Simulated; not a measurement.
C2H7N and related structures: several calculations on one system

### Relaxation

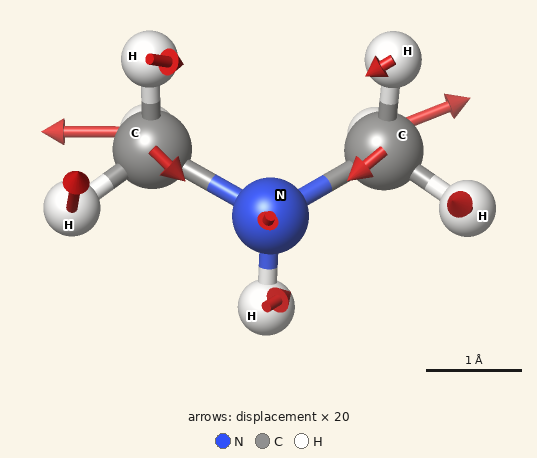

A relaxation of C2H7N. The starting structure is drawn; red arrows show the displacements, 20 times their true length. The two geometries are superimposed by the best rigid fit.

A ball-and-stick model, seen face on.

It is one of the separated products of a reaction.

The calculation used RKS PBE0-D4/def2-TZVP. Set-up: force threshold 0.005 eV/Å; at most 200 steps.

Question: Which element moves most?

Answer: Hydrogen: up to 0.056 Å, against 0.026 Å for carbon.

Question: What did the optimiser do to the structure, and how much energy did it gain?

Answer: After 4 geometry steps the energy has fallen by 4.92 kJ/mol. Largest force component: 1.2 eV/Å at the start, 0.0022 eV/Å at the end. The largest move after the best rigid fit is that of an H atom, 0.056 Å. Largest moves by element: H 0.056 Å, C 0.026 Å, N 0.013 Å. Among the contacts that change: C–N 1.470 → 1.445 Å, H–N 1.024 → 1.011 Å, C–H 1.092 → 1.104 Å. Among the angles between lasting bonds that change: N–C–H 110.4° → 114.0°, H–C–H 109.6° → 107.3°.

### Relaxation

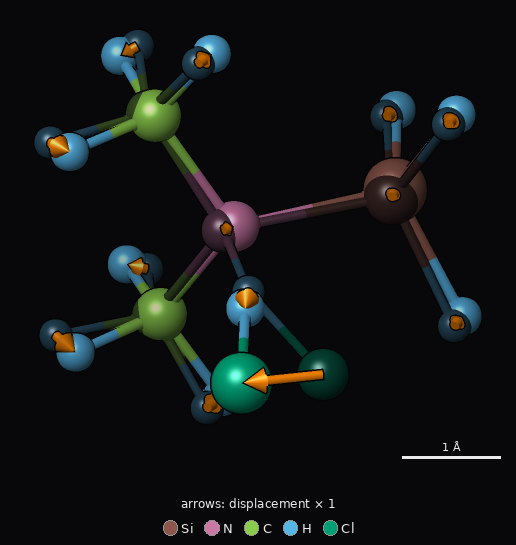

A relaxation of C₂H₁₀ClNSi (started from a transition state, displaced along its imaginary mode). The starting structure is drawn faded, the final one solid; orange arrows show the displacements, at their true length. The two geometries are superimposed by the best rigid fit.

Style: ball-and-stick. Shown at a tilt.

All numbers below come from RKS PBE0-D4/def2-TZVP. (force threshold 0.005 eV/Å; at most 200 steps)

Q: What happened in the run?

A: The largest move after the best rigid fit is that of the Cl atom, 0.86 Å. By element the largest moves are Cl 0.86 Å, H 0.32 Å, Si 0.15 Å, N 0.14 Å, C 0.07 Å. Near-neighbour distances that change, for instance: Cl–Si 3.272 → 3.875 Å, H–N 1.186 → 1.540 Å, Cl–H 1.670 → 1.390 Å, N–Si 1.810 → 1.759 Å. Among the angles between lasting bonds that change: N–Si–H 105.7° → 111.1°, H–Si–H 112.2° → 109.6°, Si–N–C 114.0° → 116.1°. After 12 accepted moves (14 points after the start) the energy has fallen by 7.28 kJ/mol. The largest force component goes from 0.29 to 0.0033 eV/Å. The line search rejected the trial steps at points 8, 11 of the run, counted from 0.

### Reaction

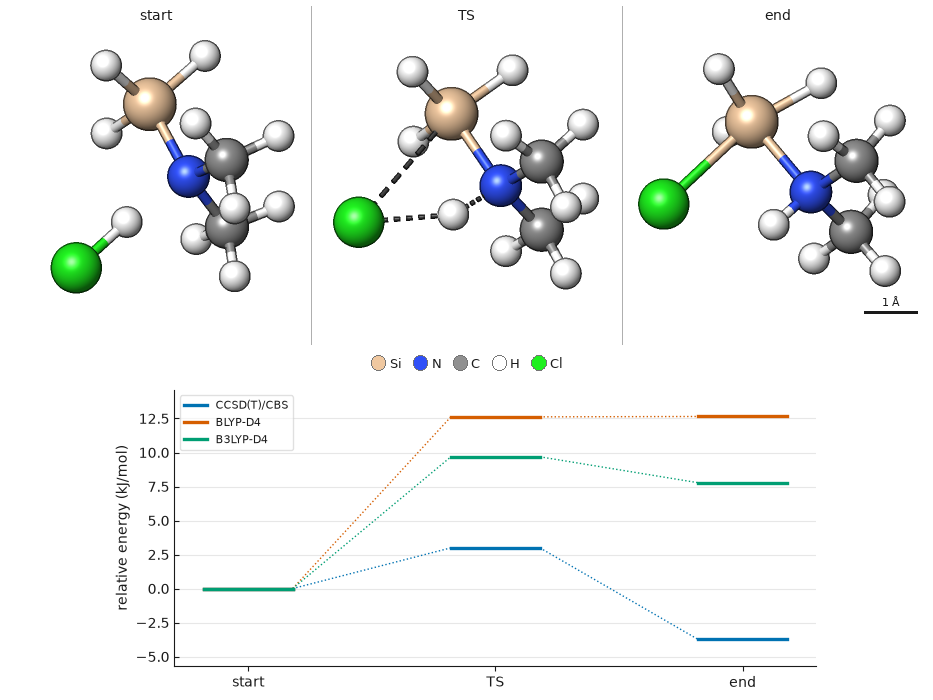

A reaction step of C$_{2}$H$_{10}$ClNSi, with its energy diagram. The picture is a ball-and-stick view, seen from a free direction. Dashed sticks mark bonds that form or break.

Stationary points at PBE0-D4/def2-TZVP, single-point energies with CCSD(T)/CBS, BLYP-D4, B3LYP-D4 (def2-TZVPP where no basis is named). The energies are electronic, without zero-point or thermal terms, and both ends are the minima reached downhill from the saddle, with any fragments still in contact. CCSD(T)/CBS stands for a frozen-core estimate: MP2 correlation extrapolated from def2-TZVPP and def2-QZVPP, CCSD(T) minus MP2 from the smaller set.

### What happens, and what does it cost?

Counted by bonded pieces, the start holds C₂H₉NSi + HCl and the end holds C₂H₁₀ClNSi. From the start over the saddle to the end, bonds form: Cl–Si (3.88 → 2.96 → 2.36 Å), H–N (1.54 → 1.10 → 1.02 Å). A bond breaks: Cl–H (1.39 → 1.79 → 2.22 Å). The saddle has one imaginary mode, 78i cm⁻¹. With CCSD(T)/CBS the barrier is 3.0 kJ/mol from the start and 6.7 kJ/mol from the end, and the end lies 3.7 kJ/mol below the start.

```tsv
level	barrier from the start (kJ/mol)	barrier from the end (kJ/mol)	the end less the start (kJ/mol)
CCSD(T)/CBS	3.0	6.7	−3.7
BLYP-D4	12.6	0.0	12.6
B3LYP-D4	9.7	1.9	7.8
```

Against CCSD(T)/CBS, B3LYP-D4 comes closest on the barrier from the start (+6.7 kJ/mol) and BLYP-D4 misses most (+9.6 kJ/mol).

Wall times, where recorded: BLYP-D4/def2-TZVPP (3 runs, 15 atoms), 3.7 to 7 s each; B3LYP-D4/def2-TZVPP (3 runs, 15 atoms), 6.5 to 7.5 s each; PBE0-D4/def2-TZVP relaxation (10 atoms), 11 s; PBE0-D4/def2-TZVP (15 atoms), 79 s; PBE0-D4/def2-TZVP vibrational analysis (3 runs, 15 atoms), 5.8 to 6.1 min each. They ran on 8 threads of Intel Xeon at 2.5 GHz. Launch command: `dft run in.yaml --threads 8 --pin off --events-out ev --progress --plain --max-ram 19148MiB`. This isn't a like-for-like benchmark. The hosts were shared, so the times are rough. The program was a development build.
